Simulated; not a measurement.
# Nudged elastic band of Si2NH7

Si2NH7, computed with RHF/def2-SVP.

One setting was made poor on purpose. It belongs to a series of runs on one base structure; here: band between the two ends. Figures and captions count atoms from 1; the log counts them from 0 in places.

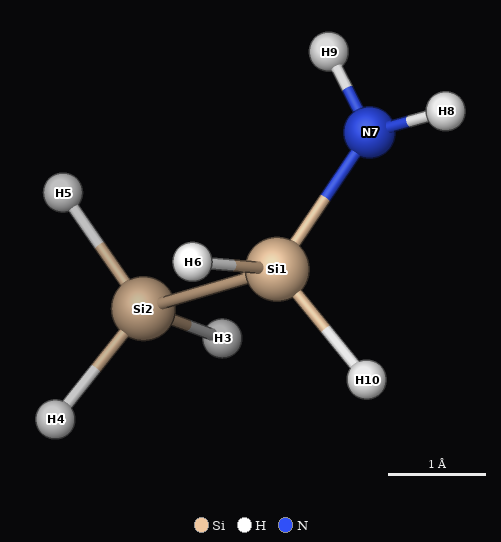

Figure 1. The input geometry (ball-and-stick view, seen at a tilt; atoms are numbered from 1 in the order of the input). Bond lengths as drawn: H–N 1.00 Å, H–Si 1.48 to 1.49 Å, N–Si 1.73 Å and Si–Si 2.37 Å.

## Input
```yaml
crystal:
  periodic: [false, false, false]
  atoms:
    - { symbol: Si, position_ang: [0.285749, 0.026987, -0.103911] }
    - { symbol: Si, position_ang: [1.007629, 0.062093, 2.150723] }
    - { symbol: H, position_ang: [-0.132302, -0.150708, 3.077281] }
    - { symbol: H, position_ang: [2.018422, -1.000672, 2.384778] }
    - { symbol: H, position_ang: [1.628417, 1.375324, 2.468868] }
    - { symbol: H, position_ang: [1.496918, 0.019028, -0.973362] }
    - { symbol: "N", position_ang: [-0.793571, 1.354683, -0.365066] }
    - { symbol: H, position_ang: [-1.361465, 1.395935, -1.189376] }
    - { symbol: H, position_ang: [-0.561631, 2.275041, -0.045799] }
    - { symbol: H, position_ang: [-0.449467, -1.228214, -0.395534] }
basis:
  gaussian: { orbitals: def2-SVP }
hamiltonian:
  xc: hf
neb:
  order_check: false
  images: 3
  f_tol: 0.05
  max_iterations: 60
  climbing: false
  final_atoms:
    - { symbol: Si, position_ang: [-0.4194951, 0.50398636, -1.95096897] }
    - { symbol: Si, position_ang: [1.52705756, -0.01383566, 2.24069376] }
    - { symbol: H, position_ang: [0.12036204, -0.3822254, 2.52095224] }
    - { symbol: H, position_ang: [2.37884892, -0.45195975, 3.37075782] }
    - { symbol: H, position_ang: [1.63358695, 1.45650106, 2.09243205] }
    - { symbol: H, position_ang: [1.97917269, -0.67625378, 0.99661407] }
    - { symbol: "N", position_ang: [-0.8272634, 1.27758659, -0.48162813] }
    - { symbol: H, position_ang: [-1.4914746, 0.95150531, 0.19409837] }
    - { symbol: H, position_ang: [-0.43182003, 2.1613973, -0.22180034] }
    - { symbol: H, position_ang: [-1.33027602, -0.69720502, -1.75254888] }
  initial_path:
    images:
      - { positions_ang: [[0.285749, 0.026987, -0.103911], [1.007629, 0.062093, 2.150723], [-0.132302, -0.150708, 3.077281], [2.018422, -1.000672, 2.384778], [1.628417, 1.375324, 2.468868], [1.496918, 0.019028, -0.973362], [-0.793571, 1.354683, -0.365066], [-1.361465, 1.395935, -1.189376], [-0.561631, 2.275041, -0.045799], [-0.449467, -1.228214, -0.395534]] }
      - { positions_ang: [[0.1463009, 0.01665032, -0.05530303], [1.15342125, 0.02547864, 2.09495476], [-0.07555274, -0.28802951, 2.79425397], [2.16253181, -0.97490179, 2.45528861], [1.61289935, 1.35096181, 2.50558849], [1.58097827, 0.01406004, -0.45056724], [-0.82096133, 1.42512747, -0.48521566], [-1.61367868, 1.41855292, -1.04332507], [-0.44543971, 2.34651855, -0.35406243], [-0.56180012, -1.20492146, -0.45301041]] }
      - { positions_ang: [[0.0068528, 0.00631364, -0.00669505], [1.2992135, -0.01113572, 2.03918653], [-0.01880348, -0.42535102, 2.51122693], [2.30664162, -0.94913157, 2.52579922], [1.59738171, 1.32659962, 2.54230898], [1.66503855, 0.00909208, 0.07222753], [-0.84835166, 1.49557195, -0.60536533], [-1.86589236, 1.44117085, -0.89727413], [-0.32924843, 2.4179961, -0.66232586], [-0.67413325, -1.18162893, -0.51048682]] }
      - { positions_ang: [[-0.20632115, 0.25515, -0.97883201], [1.41313553, -0.01248569, 2.13994014], [0.05077928, -0.40378821, 2.51608959], [2.34274527, -0.70054566, 2.94827852], [1.61548433, 1.39155034, 2.31737052], [1.82210562, -0.33358085, 0.5344208], [-0.83780753, 1.38657927, -0.54349673], [-1.67868348, 1.19633808, -0.35158788], [-0.38053423, 2.2896967, -0.4420631], [-1.00220463, -0.93941698, -1.13151785]] }
      - { positions_ang: [[-0.4194951, 0.50398636, -1.95096897], [1.52705756, -0.01383566, 2.24069376], [0.12036204, -0.3822254, 2.52095224], [2.37884892, -0.45195975, 3.37075782], [1.63358695, 1.45650106, 2.09243205], [1.97917269, -0.67625378, 0.99661407], [-0.8272634, 1.27758659, -0.48162813], [-1.4914746, 0.95150531, 0.19409837], [-0.43182003, 2.1613973, -0.22180034], [-1.33027602, -0.69720502, -1.75254888]] }
```

Run on 1 thread of AMD EPYC (Zen 5), 32 GiB of memory available, shared host.

Launch command:
```bash
dft run input.yaml --threads 1 --pin off --max-ram 2048MiB --backend cpu --events-out ev --progress --plain --runs-dir out
```

## Log
```
Engine: dft, x86_64-unknown-linux-gnu
Functional definition: HF
  exchange = exact_x
  correlation = 0
893 factors; integrals over basis functions are off by at most 2.6e-4 eV
mean field evaluation 1: about -17308.8399 eV, gradient 3.0e1 eV
mean field evaluation 2: about -17308.8620 eV, gradient 3.0e1 eV
mean field evaluation 4: about -17311.2132 eV, gradient 2.8e0 eV
mean field evaluation 8: about -17311.2488 eV, gradient 5.0e-4 eV
mean field -17311.24883456 eV, -636.1766606842 hartree, gradient 2.4e-5 eV, S^2 0.000000; 0 other end points of the search recorded, 0 dependent functions left out
the calculation of the forces begins
reference -17311.24883456 eV, -636.1766606842 hartree; 21, 21 occupied and 64, 64 virtual orbitals, 893 factors
893 factors; integrals over basis functions are off by at most 7.8e-4 eV
mean field evaluation 16: about -17309.9608 eV, gradient 2.9e-1 eV
mean field -17309.96318858 eV, -636.1294140658 hartree, gradient 1.9e-5 eV, S^2 0.000000; 0 other end points of the search recorded, 0 dependent functions left out
[... from here on the field's lines of each further geometry are left out, up to the last ...]
NEB iter   1: max|band force component| = 2.092e1 eV/Å  barrier→ = 6.8202 eV  barrier← = 5.5346 eV  Δτ_max = 0.1965 Å  (161 SCF iters)
NEB iter   2: max|band force component| = 7.170e0 eV/Å  barrier→ = 3.7151 eV  barrier← = 2.4295 eV  Δτ_max = 0.1969 Å  (94 SCF iters)
NEB iter   3: max|band force component| = 3.294e0 eV/Å  barrier→ = 3.6824 eV  barrier← = 2.3967 eV  Δτ_max = 0.2000 Å  (92 SCF iters)
NEB iter   4: max|band force component| = 2.391e0 eV/Å  barrier→ = 4.2672 eV  barrier← = 2.9815 eV  Δτ_max = 0.1982 Å  (91 SCF iters)
NEB iter   5: max|band force component| = 1.836e0 eV/Å  barrier→ = 3.8484 eV  barrier← = 2.5628 eV  Δτ_max = 0.2000 Å  (92 SCF iters)
NEB iter   6: max|band force component| = 1.700e0 eV/Å  barrier→ = 3.2546 eV  barrier← = 1.9689 eV  Δτ_max = 0.0970 Å  (92 SCF iters)
NEB iter   7: max|band force component| = 1.626e0 eV/Å  barrier→ = 2.7830 eV  barrier← = 1.4974 eV  Δτ_max = 0.0998 Å  (91 SCF iters)
NEB iter   8: max|band force component| = 1.680e0 eV/Å  barrier→ = 2.3253 eV  barrier← = 1.0397 eV  Δτ_max = 0.0478 Å  (92 SCF iters)
NEB iter   9: max|band force component| = 9.077e-1 eV/Å  barrier→ = 2.1719 eV  barrier← = 0.8863 eV  Δτ_max = 0.0995 Å  (89 SCF iters)
NEB iter  10: max|band force component| = 8.532e-1 eV/Å  barrier→ = 2.0032 eV  barrier← = 0.7176 eV  Δτ_max = 0.1002 Å  (90 SCF iters)
NEB iter  11: max|band force component| = 5.970e-1 eV/Å  barrier→ = 1.8214 eV  barrier← = 0.5358 eV  Δτ_max = 0.1015 Å  (89 SCF iters)
NEB iter  12: max|band force component| = 3.377e-1 eV/Å  barrier→ = 1.7416 eV  barrier← = 0.4559 eV  Δτ_max = 0.0974 Å  (89 SCF iters)
NEB iter  13: max|band force component| = 3.147e-1 eV/Å  barrier→ = 1.7352 eV  barrier← = 0.4496 eV  Δτ_max = 0.1010 Å  (91 SCF iters)
NEB iter  14: max|band force component| = 2.884e-1 eV/Å  barrier→ = 1.7219 eV  barrier← = 0.4362 eV  Δτ_max = 0.1009 Å  (90 SCF iters)
NEB iter  15: max|band force component| = 2.540e-1 eV/Å  barrier→ = 1.6893 eV  barrier← = 0.4037 eV  Δτ_max = 0.0990 Å  (92 SCF iters)
NEB iter  16: max|band force component| = 2.955e-1 eV/Å  barrier→ = 1.6701 eV  barrier← = 0.3845 eV  Δτ_max = 0.1004 Å  (91 SCF iters)
NEB iter  17: max|band force component| = 2.635e-1 eV/Å  barrier→ = 1.6415 eV  barrier← = 0.3559 eV  Δτ_max = 0.1001 Å  (89 SCF iters)
NEB iter  18: max|band force component| = 2.463e-1 eV/Å  barrier→ = 1.6058 eV  barrier← = 0.3201 eV  Δτ_max = 0.1000 Å  (90 SCF iters)
NEB iter  19: max|band force component| = 2.297e-1 eV/Å  barrier→ = 1.5653 eV  barrier← = 0.2796 eV  Δτ_max = 0.0499 Å  (89 SCF iters)
NEB iter  20: max|band force component| = 1.976e-1 eV/Å  barrier→ = 1.5358 eV  barrier← = 0.2502 eV  Δτ_max = 0.0499 Å  (80 SCF iters)
NEB iter  21: max|band force component| = 2.382e-1 eV/Å  barrier→ = 1.5216 eV  barrier← = 0.2360 eV  Δτ_max = 0.1000 Å  (81 SCF iters)
NEB iter  22: max|band force component| = 2.088e-1 eV/Å  barrier→ = 1.4921 eV  barrier← = 0.2064 eV  Δτ_max = 0.1002 Å  (91 SCF iters)
NEB iter  23: max|band force component| = 2.072e-1 eV/Å  barrier→ = 1.4640 eV  barrier← = 0.1783 eV  Δτ_max = 0.1000 Å  (88 SCF iters)
NEB iter  24: max|band force component| = 1.933e-1 eV/Å  barrier→ = 1.4423 eV  barrier← = 0.1567 eV  Δτ_max = 0.1002 Å  (91 SCF iters)
NEB iter  25: max|band force component| = 1.777e-1 eV/Å  barrier→ = 1.4214 eV  barrier← = 0.1357 eV  Δτ_max = 0.1000 Å  (90 SCF iters)
NEB iter  26: max|band force component| = 2.151e-1 eV/Å  barrier→ = 1.4067 eV  barrier← = 0.1211 eV  Δτ_max = 0.1000 Å  (90 SCF iters)
NEB iter  27: max|band force component| = 2.475e-1 eV/Å  barrier→ = 1.3943 eV  barrier← = 0.1086 eV  Δτ_max = 0.0999 Å  (89 SCF iters)
NEB iter  28: max|band force component| = 2.635e-1 eV/Å  barrier→ = 1.3864 eV  barrier← = 0.1008 eV  Δτ_max = 0.1994 Å  (89 SCF iters)
NEB iter  29: max|band force component| = 2.703e-1 eV/Å  barrier→ = 1.3776 eV  barrier← = 0.0919 eV  Δτ_max = 0.1997 Å  (89 SCF iters)
NEB iter  30: max|band force component| = 3.460e-1 eV/Å  barrier→ = 1.3988 eV  barrier← = 0.1132 eV  Δτ_max = 0.1005 Å  (89 SCF iters)
NEB iter  31: max|band force component| = 3.144e-1 eV/Å  barrier→ = 1.4005 eV  barrier← = 0.1148 eV  Δτ_max = 0.1002 Å  (88 SCF iters)
NEB iter  32: max|band force component| = 3.161e-1 eV/Å  barrier→ = 1.4042 eV  barrier← = 0.1186 eV  Δτ_max = 0.0500 Å  (89 SCF iters)
NEB iter  33: max|band force component| = 2.921e-1 eV/Å  barrier→ = 1.4033 eV  barrier← = 0.1177 eV  Δτ_max = 0.0501 Å  (85 SCF iters)
NEB iter  34: max|band force component| = 2.373e-1 eV/Å  barrier→ = 1.3966 eV  barrier← = 0.1109 eV  Δτ_max = 0.0500 Å  (87 SCF iters)
NEB iter  35: max|band force component| = 2.691e-1 eV/Å  barrier→ = 1.3891 eV  barrier← = 0.1035 eV  Δτ_max = 0.0998 Å  (87 SCF iters)
NEB iter  36: max|band force component| = 2.691e-1 eV/Å  barrier→ = 1.3808 eV  barrier← = 0.0952 eV  Δτ_max = 0.1998 Å  (89 SCF iters)
NEB iter  37: max|band force component| = 2.518e-1 eV/Å  barrier→ = 1.3751 eV  barrier← = 0.0895 eV  Δτ_max = 0.1994 Å  (89 SCF iters)
NEB iter  38: max|band force component| = 3.658e-1 eV/Å  barrier→ = 1.3746 eV  barrier← = 0.0889 eV  Δτ_max = 0.1001 Å  (87 SCF iters)
NEB iter  39: max|band force component| = 3.671e-1 eV/Å  barrier→ = 1.3622 eV  barrier← = 0.0765 eV  Δτ_max = 0.0500 Å  (89 SCF iters)
NEB iter  40: max|band force component| = 3.805e-1 eV/Å  barrier→ = 1.3543 eV  barrier← = 0.0686 eV  Δτ_max = 0.0250 Å  (91 SCF iters)
NEB iter  41: max|band force component| = 2.505e-1 eV/Å  barrier→ = 1.3481 eV  barrier← = 0.0624 eV  Δτ_max = 0.0249 Å  (85 SCF iters)
NEB iter  42: max|band force component| = 9.730e-2 eV/Å  barrier→ = 1.3443 eV  barrier← = 0.0587 eV  Δτ_max = 0.0502 Å  (80 SCF iters)
NEB iter  43: max|band force component| = 9.049e-2 eV/Å  barrier→ = 1.3412 eV  barrier← = 0.0556 eV  Δτ_max = 0.0499 Å  (91 SCF iters)
NEB iter  44: max|band force component| = 7.668e-2 eV/Å  barrier→ = 1.3386 eV  barrier← = 0.0530 eV  Δτ_max = 0.0500 Å  (91 SCF iters)
NEB iter  45: max|band force component| = 7.454e-2 eV/Å  barrier→ = 1.3361 eV  barrier← = 0.0505 eV  Δτ_max = 0.0500 Å  (91 SCF iters)
NEB iter  46: max|band force component| = 1.005e-1 eV/Å  barrier→ = 1.3357 eV  barrier← = 0.0500 eV  Δτ_max = 0.0251 Å  (91 SCF iters)
NEB iter  47: max|band force component| = 8.855e-2 eV/Å  barrier→ = 1.3327 eV  barrier← = 0.0470 eV  Δτ_max = 0.0251 Å  (91 SCF iters)
NEB iter  48: max|band force component| = 7.910e-2 eV/Å  barrier→ = 1.3316 eV  barrier← = 0.0460 eV  Δτ_max = 0.0251 Å  (85 SCF iters)
NEB iter  49: max|band force component| = 5.392e-2 eV/Å  barrier→ = 1.3307 eV  barrier← = 0.0450 eV  Δτ_max = 0.0251 Å  (85 SCF iters)
the calculation of the forces begins
reference -17309.93180334 eV, -636.1282606796 hartree; 21, 21 occupied and 64, 64 virtual orbitals, 891 factors
893 factors; integrals over basis functions are off by at most 8.2e-4 eV
mean field -17309.91926437 eV, -636.1277998809 hartree, gradient 2.1e-5 eV, S^2 0.000000; 1 other end points of the search recorded, 0 dependent functions left out
the calculation of the forces begins
reference -17309.91926437 eV, -636.1277998809 hartree; 21, 21 occupied and 64, 64 virtual orbitals, 893 factors
NEB iter  50: max|band force component| = 4.143e-2 eV/Å  barrier→ = 1.3296 eV  barrier← = 0.0439 eV  Δτ_max = 0.0000 Å  (184 SCF iters)
```

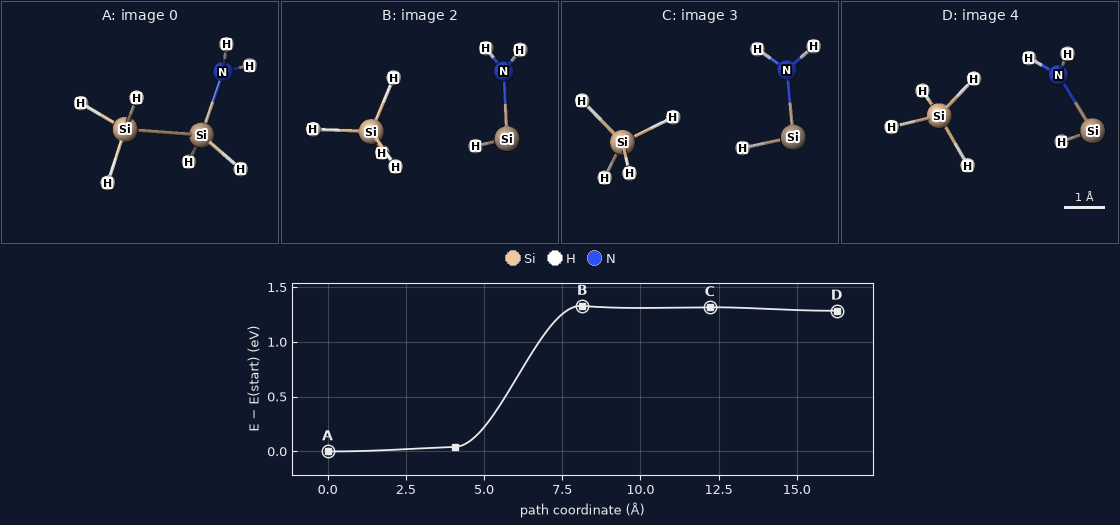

Figure 2. Images of the last band (counted from 0; ball-and-stick, seen at a tilt) above the energy along the path; the line is a cubic interpolation that uses the forces. The highest image is number 2, 1.330 eV above the start and 0.044 eV above the end; the end lies 1.286 eV above the start. The path is 16.28 Å long. The band converged in 50 iterations.

```
Total energy: -17309.91926437 eV, -636.1277998809 hartree
Atom 0 at    -1.106571    -0.362277    -0.793649 Å, force    -0.012222     0.000289    -0.021474 eV/Å
Atom 1 at     1.460740    -0.010871     2.422076 Å, force     0.003021    -0.003483     0.010659 eV/Å
Atom 2 at     1.971247    -1.379254     2.178345 Å, force     0.009256     0.015392    -0.000433 eV/Å
Atom 3 at     2.027671     0.922181     1.420320 Å, force     0.004295    -0.015226     0.016279 eV/Å
Atom 4 at     1.845109     0.429735     3.782589 Å, force     0.004152     0.001836     0.006990 eV/Å
Atom 5 at    -0.017469    -0.010648     2.306783 Å, force     0.017448     0.003093     0.009793 eV/Å
Atom 6 at    -0.421679     1.113904    -1.309055 Å, force    -0.010513    -0.013491    -0.003119 eV/Å
Atom 7 at    -0.768715     2.032717    -1.110072 Å, force     0.006471    -0.005463     0.010128 eV/Å
Atom 8 at     0.409367     1.142449    -1.868444 Å, force    -0.008605     0.006265    -0.007770 eV/Å
Atom 9 at    -2.261000     0.251561    -0.020291 Å, force    -0.013304     0.010788    -0.021054 eV/Å
Dipole moment:     0.130390     0.399876    -0.098905 e Å
this run last wrote the band of iteration 50 to [file]
```

## The last band as extended XYZ (Å, eV, eV/Å)
```
10
Properties=species:S:1:pos:R:3:forces:R:3 image=0 energy=-17311.24883
Si    0.2857    0.0270   -0.1039   -0.0016   0.0035   0.0056
Si    1.0076    0.0621    2.1507    0.0018  -0.0033  -0.0050
H    -0.1323   -0.1507    3.0773    0.0008  -0.0018   0.0006
H     2.0184   -1.0007    2.3848    0.0009   0.0014   0.0070
H     1.6284    1.3753    2.4689   -0.0018  -0.0003   0.0017
H     1.4969    0.0190   -0.9734   -0.0025  -0.0018  -0.0066
N    -0.7936    1.3547   -0.3651    0.0083  -0.0111   0.0085
H    -1.3615    1.3959   -1.1894   -0.0033   0.0044  -0.0053
H    -0.5616    2.2750   -0.0458   -0.0030   0.0063  -0.0052
H    -0.4495   -1.2282   -0.3955    0.0004   0.0027  -0.0014
10
Properties=species:S:1:pos:R:3:forces:R:3 image=1 energy=-17311.20805
Si   -0.1375   -0.0585    0.0959   -0.0014  -0.0389   0.0317
Si    1.1040    0.0902    2.1221   -0.0048  -0.0014   0.0056
H     1.3961   -1.2689    2.6512   -0.0084   0.0031  -0.0006
H     2.4004    0.7860    1.9034   -0.0039  -0.0012  -0.0183
H     0.3568    0.8403    3.1661   -0.0087   0.0108  -0.0143
H     0.5731   -1.0310   -0.7736   -0.0031   0.0126  -0.0117
N    -0.3483    1.4291   -0.7535    0.0247  -0.0231  -0.0393
H    -1.1216    2.0411   -0.5904   -0.0160   0.0062   0.0324
H     0.4025    1.8900   -1.2264    0.0149   0.0317   0.0048
H    -1.4867   -0.5888    0.4138    0.0067   0.0001   0.0095
10
Properties=species:S:1:pos:R:3:forces:R:3 image=2 energy=-17309.91926
Si   -1.1066   -0.3623   -0.7936   -0.0122   0.0003  -0.0215
Si    1.4607   -0.0109    2.4221    0.0030  -0.0035   0.0107
H     1.9712   -1.3793    2.1783    0.0093   0.0154  -0.0004
H     2.0277    0.9222    1.4203    0.0043  -0.0152   0.0163
H     1.8451    0.4297    3.7826    0.0042   0.0018   0.0070
H    -0.0175   -0.0106    2.3068    0.0174   0.0031   0.0098
N    -0.4217    1.1139   -1.3091   -0.0105  -0.0135  -0.0031
H    -0.7687    2.0327   -1.1101    0.0065  -0.0055   0.0101
H     0.4094    1.1424   -1.8684   -0.0086   0.0063  -0.0078
H    -2.2610    0.2516   -0.0203   -0.0133   0.0108  -0.0211
10
Properties=species:S:1:pos:R:3:forces:R:3 image=3 energy=-17309.93180
Si   -0.7117   -0.0382   -1.7974    0.0038   0.0023  -0.0079
Si    1.7452   -0.2183    2.7149    0.0004   0.0000   0.0001
H     0.8224   -1.3522    2.9506    0.0013   0.0002   0.0001
H     3.1278   -0.7264    2.5607   -0.0013   0.0016  -0.0006
H     1.6866    0.7148    3.8642    0.0001  -0.0002  -0.0003
H     1.3425    0.4983    1.4817   -0.0009  -0.0006   0.0008
N    -1.0551    1.5954   -1.4435   -0.0092  -0.0058   0.0112
H    -1.6145    1.9290   -0.6820    0.0018   0.0078  -0.0013
H    -0.6990    2.3475   -2.0018    0.0049  -0.0053  -0.0016
H    -1.5055   -0.6205   -0.6388   -0.0010   0.0000  -0.0004
10
Properties=species:S:1:pos:R:3:forces:R:3 image=4 energy=-17309.96319
Si   -0.4195    0.5040   -1.9510   -0.0052  -0.0026   0.0038
Si    1.5271   -0.0138    2.2407    0.0072   0.0100  -0.0014
H     0.1204   -0.3822    2.5210   -0.0071  -0.0007   0.0003
H     2.3788   -0.4520    3.3708    0.0016  -0.0013  -0.0020
H     1.6336    1.4565    2.0924   -0.0017  -0.0082  -0.0006
H     1.9792   -0.6763    0.9966   -0.0009  -0.0005   0.0031
N    -0.8273    1.2776   -0.4816    0.0141  -0.0021  -0.0222
H    -1.4915    0.9515    0.1941   -0.0028   0.0066   0.0111
H    -0.4318    2.1614   -0.2218   -0.0114  -0.0099   0.0058
H    -1.3303   -0.6972   -1.7525    0.0063   0.0087   0.0019
```

## Key numbers

```json
{"quantity": "outcome", "value": "converged"}
{"quantity": "highest image above the start", "value": "1.330 eV"}
{"quantity": "highest image above the end", "value": "0.044 eV"}
{"quantity": "wall time", "value": "1.7 min"}
{"quantity": "peak memory", "value": "0.17 GiB"}
```

## Remarks

A deliberately poor setting: few images. Whether the highest image is a saddle point, and of what order, was not checked.
